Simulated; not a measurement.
# The potential across 1T-NiCl₂ under WSi₂P₄

1T-NiCl₂ under WSi₂P₄ between vacuum on both sides (PBE+U-D3(BJ), 18 × 18 k-points in the plane). The curve is the electrostatic potential energy of an electron, averaged over planes parallel to the surface; zero is the valence edge.

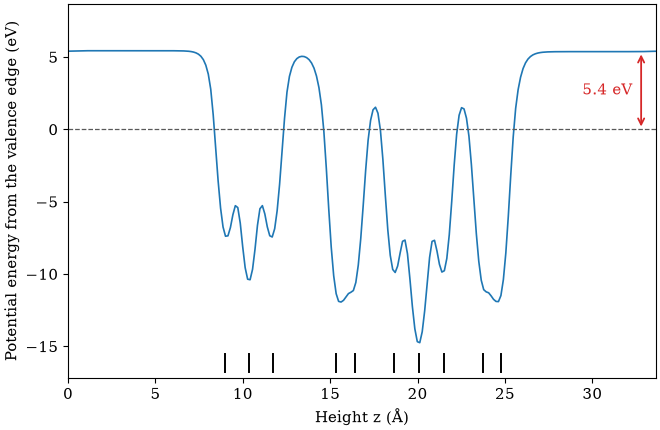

Away from the layers the potential is flat, and its height above the valence edge is the ionisation energy: 5.4 eV on both faces. The ticks at the foot mark the ten atomic layers, 15.8 Å from the first to the last. Near the atoms the curve depends on how their cores are smoothed; only its flat parts count here. PBE puts the valence edge too high as a rule, so measured ionisation energies tend to be larger. Both sheets share one cell in the plane, so at least one of them is strained.

Unless a measurement is named, the values are calculated.

Run time: 1.9 min on 4 threads of Arm Neoverse V2, shared host (SCF, bands and DOS, PBE+U-D3(BJ), spin-polarised, Si2NiP4WCl2, 10 atoms, k-mesh 18×18×1, cutoff 420 eV).
